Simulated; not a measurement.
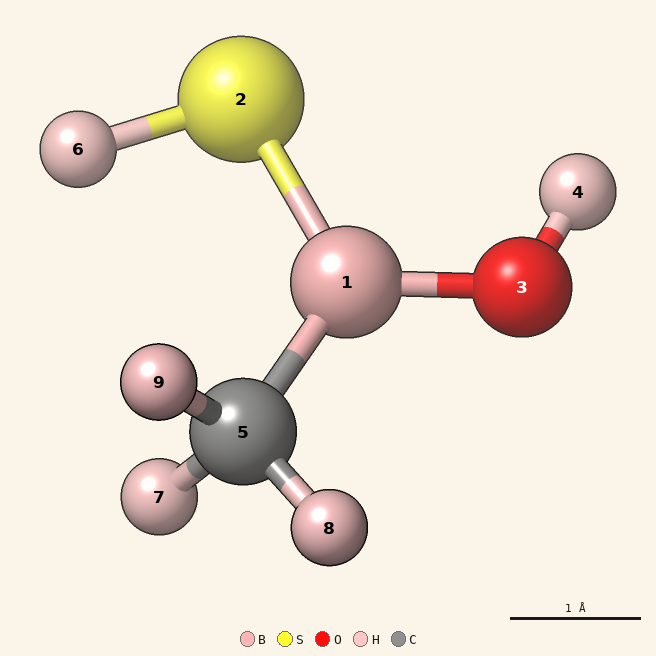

Orthographic view. Atoms fade into the background with distance from the viewer. The computed structure is the end point of a PBE0-D4/def2-TZVP optimisation.

Write a Z-matrix (Å, degrees) in the order of the atom numbers, with these reference atoms: 2 to 1; 3 to 1, 2; 4 to 3, 1, 2; 5 to 1, 3, 4; 6 to 2, 1, 3; 7 to 5, 1, 3; 8 to 5, 7, 1; 9 to 5, 8, 7.

```
B  
S    1   1.829
O    1   1.359   2   118.2
H    3   0.961   1   115.1   2    -0.1
C    1   1.565   3   119.2   4   179.9
H    2   1.341   1    96.8   3   180.0
H    5   1.094   1   111.0   3  -120.2
H    5   1.091   7   108.3   1  -122.6
H    5   1.094   8   108.4   7   115.1
```

Cost: the PBE0-D4/def2-TZVP run behind this (9 atoms in its input) took 50 s (wall time) on 4 threads of Arm Neoverse V2. The host was shared, so the time is rough. The program was a development build.
